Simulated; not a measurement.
## Electronic structure of C3H7F3O2Si (SMILES CCOCO[Si](F)(F)F) in real space

```xyz
16

C    -2.8938    2.3258   -0.2274
C    -1.5789    1.6528   -0.5296
C    -0.7815   -0.3974   -1.3510
F     1.8748    0.8358   -0.2131
F     2.8485    0.3905   -2.5781
F     1.4339    2.4864   -2.1407
O    -1.8302    0.4721   -1.2640
O     0.2681    0.0867   -2.1744
Si    1.5823    0.9369   -1.7827
H    -3.4247    2.5628   -1.1609
H    -2.7282    3.2618    0.3253
H    -3.5371    1.6694    0.3764
H    -1.0381    1.4016    0.4052
H    -0.9296    2.3317   -1.1128
H    -1.1570   -1.3131   -1.8269
H    -0.3645   -0.6308   -0.3499
```

Geometry: PBE0-D3(BJ)/def2-SVP.

The calculation used isolated molecule in a Gaussian basis; Kohn-Sham density functional theory, functional PBE0.

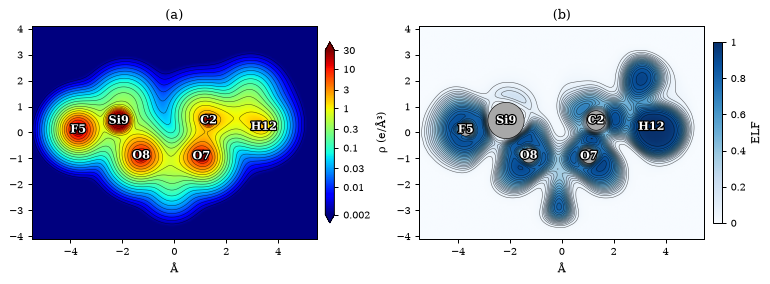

Figure 1. (a) total electron density; (b) ELF on the plane of atoms F5, Si9 and O8. Grey discs cover the atomic cores in the ELF map.

Question: Describe what can be read from this map.

Answer: The section cuts through C, F, O, Si and H sites.
Si–F (1.59 Å): ρ at the midpoint is about 1.1 e/Å³; the ELF peaks at about 0.85 in the valence shell of F, 0.6 Å from its nucleus, and is about 0.45 at the midpoint.
Si–O (1.61 Å): the density is about 1.2 e/Å³ at the midpoint; the ELF peaks at about 0.90 between the atoms, as expected for a polar covalent bond.
C–O (1.41 Å): ρ is about 2.1 e/Å³ halfway, with its minimum of 1.7 e/Å³ about 0.5 Å from C; the ELF peaks at about 0.90 between the atoms; a shared but strongly polarised pair.
The ELF also peaks beside O8, O7 and F5, away from the bonds: lone-pair regions.

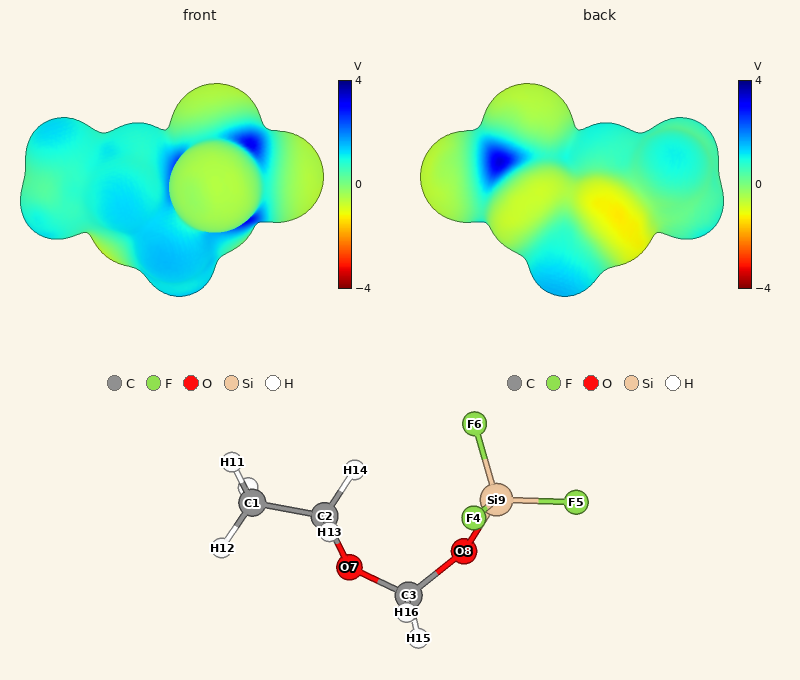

Figure 2. The molecular electrostatic potential painted on the density surface at 0.004 e/bohr³, seen from the front and from behind; red is negative and blue positive. The bare structure is drawn below in the same view.

Question: Which sites attract a positive test charge, and which a negative one?

Answer: A positive charge is drawn to the negative regions and a negative charge to the positive ones. The most negative region (about −1.2 V) lies over O7, the most positive (about +3.0 V) over Si9. O7 is a likely acceptor of a hydrogen bond.

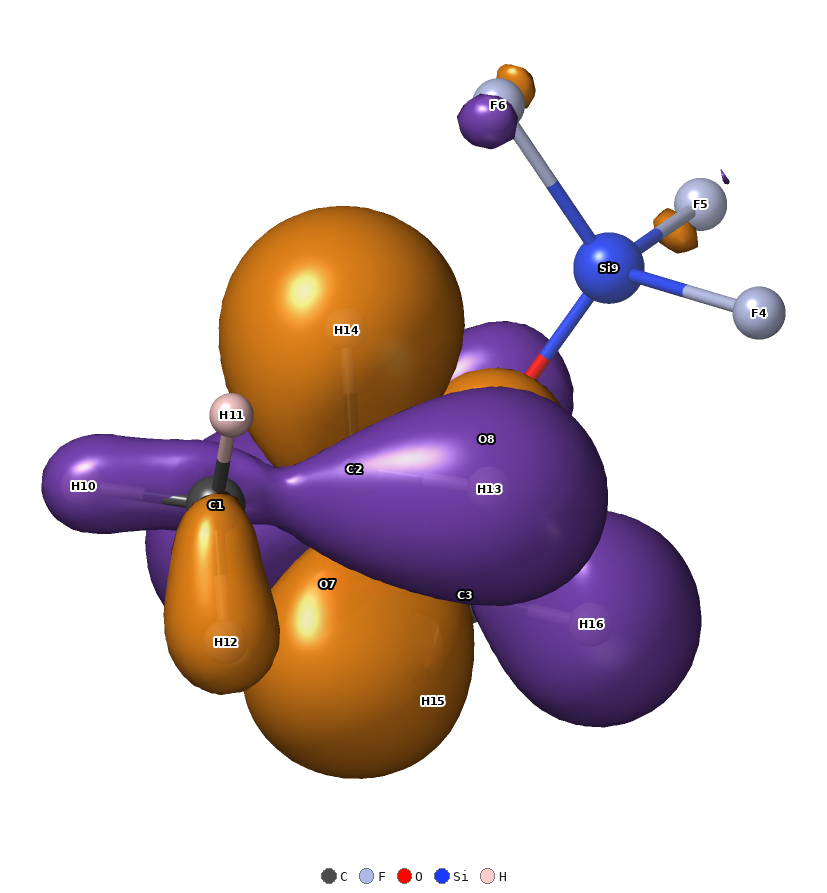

Figure 3. The HOMO at ±0.08 Å⁻³ᐟ² (orange and purple are the two phases), seen at an oblique angle.

Question: Where does this orbital lie, and at what energy?

Answer: It lies mainly on O7 (about 50 %), C2 (about 10 %), H14 (about 10 %), C3 (about 5 %) and H13 (about 5 %). Its energy is −8.49 eV.

Timing: the run behind this (16 atoms in its input) took 12 s of wall time on 4 threads of Arm Neoverse V1. The command was `dft run input.yaml --threads 4 --pin off --max-ram 7830MiB --events-out events.jsonl --progress --plain --runs-dir runs`. The host was shared, so the time is rough. The program was a development build.
